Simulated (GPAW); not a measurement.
# TiSe₂ and ZrSe₂: how the bands change down the column

TiSe₂ and ZrSe₂ in single layers of one structure, both calculated in GPAW with the LDA functional. They differ in one element alone, Ti and Zr, which stand in one column of the periodic table. Each panel has its zero at its own valence-band top.

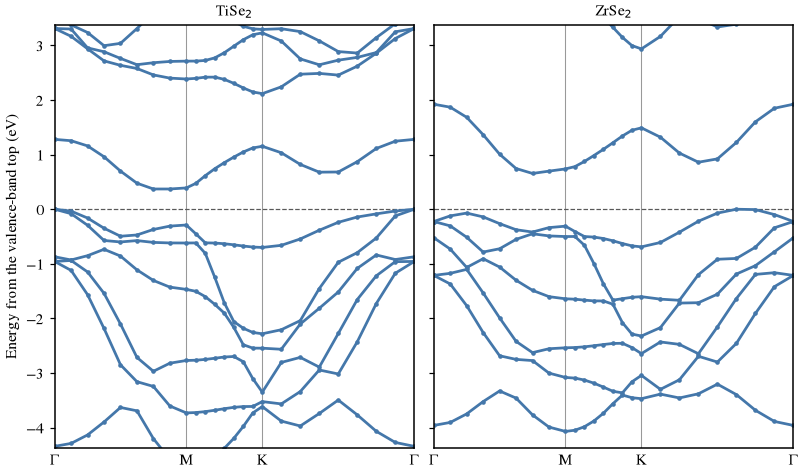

```
compound  a (Å)  gap on the path (eV)      kind                                     valence top                               conduction bottom
   TiSe₂   3.39                  0.37  indirect                                               Γ  between M and Γ (about 25 % of the way from M)
   ZrSe₂   3.61                  0.66  indirect  between Γ and K (about 37 % of the way from Γ)  between M and Γ (about 25 % of the way from M)
```

From TiSe₂ to ZrSe₂ the gap rises, from 0.37 to 0.66 eV. Both gaps are indirect on this path. Spin–orbit coupling is left out, which matters most for the heaviest of them.

Wall times in the study that this comes from, which may hold more runs than are used here (GPAW, LDA, 3 atoms, cutoff 450 eV), on shared hosts:

| run | formula | k-mesh | hardware | wall time |
| --- | --- | --- | --- | --- |
| SCF | TiSe2 | 12×12×1 | 8 MPI ranks of Arm Neoverse V1 | 7.8 s |
| bands | TiSe2 | – | 8 MPI ranks of Arm Neoverse V1 | 7 s |
| SCF | ZrSe2 | 12×12×1 | 8 MPI ranks of Intel Xeon 6975P-C (Granite Rapids) | 14 s |
| bands | ZrSe2 | – | 8 MPI ranks of Intel Xeon 6975P-C (Granite Rapids) | 14 s |

Each time is that of one step. Some steps read the files of earlier runs, which need not all be listed here.
